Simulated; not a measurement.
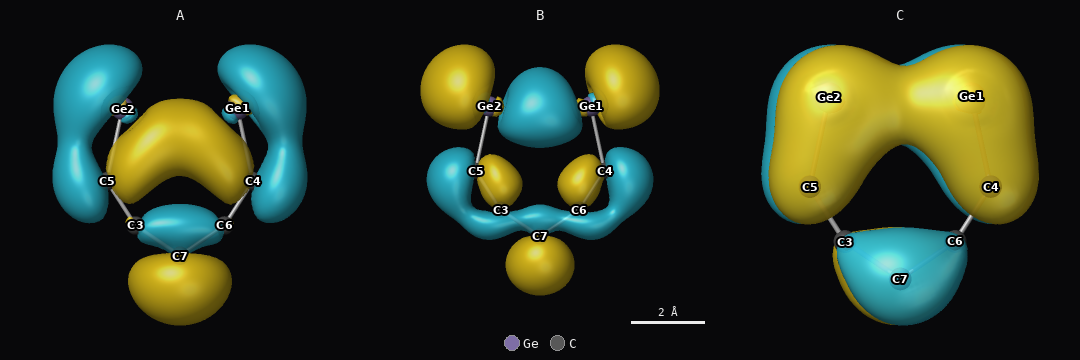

Figure. C5Ge2. Three frontier orbitals at ±0.08 Å⁻³ᐟ² (yellow and cyan are the two phases), in no order.

Geometry: r2SCAN-D4/def2-SVP.

Level of theory: RKS PBE0-D4/def2-TZVP.

```yaml
atoms:
  - { symbol: Ge, position_ang: [2.0177, -1.1244, 0.1820] }
  - { symbol: Ge, position_ang: [-0.5666, -2.2462, 0.0418] }
  - { symbol: C, position_ang: [-1.4041, 0.5005, -0.1165] }
  - { symbol: C, position_ang: [1.6660, 0.6571, 0.0929] }
  - { symbol: C, position_ang: [-1.6181, -0.7686, -0.0855] }
  - { symbol: C, position_ang: [0.5989, 1.3700, -0.0077] }
  - { symbol: C, position_ang: [-0.6938, 1.6116, -0.1070] }
```

Question: Which picture is the HOMO−1, the HOMO and the LUMO?

Answer: A is the HOMO−1 (−6.98 eV). It lies mainly on C7 (about 30 %), Ge1 (about 20 %), Ge2 (about 20 %), C4 (about 10 %) and C5 (about 10 %); it is symmetric in the molecular plane (an in-plane orbital: σ, lone-pair or in-plane π type). C is the HOMO (−6.60 eV). It lies mainly on Ge1 (about 25 %), Ge2 (about 25 %), C7 (about 15 %), C4 (about 15 %) and C5 (about 15 %); it changes sign across the molecular plane (π type); π-bonding across Ge1–C4 and Ge2–C5. B is the LUMO (−3.63 eV). By Hirshfeld shares it lies mainly on Ge1 (about 30 %), Ge2 (about 30 %), C7 (about 15 %), C4 (about 10 %) and C5 (about 10 %); it is symmetric in the molecular plane (an in-plane orbital: σ, lone-pair or in-plane π type).

Question: What is the HOMO–LUMO gap?

Answer: 2.97 eV between the orbital energies.

Time and hardware: the PBE0-D4/def2-TZVP single point behind this (7 atoms in its input) took 8.5 s on 4 threads of Arm Neoverse V1. The command was `dft run in.yaml --threads 4 --pin off --events-out ev --progress --plain --max-ram 4787MiB`. The host was shared, so the time is rough. The program was a development build.
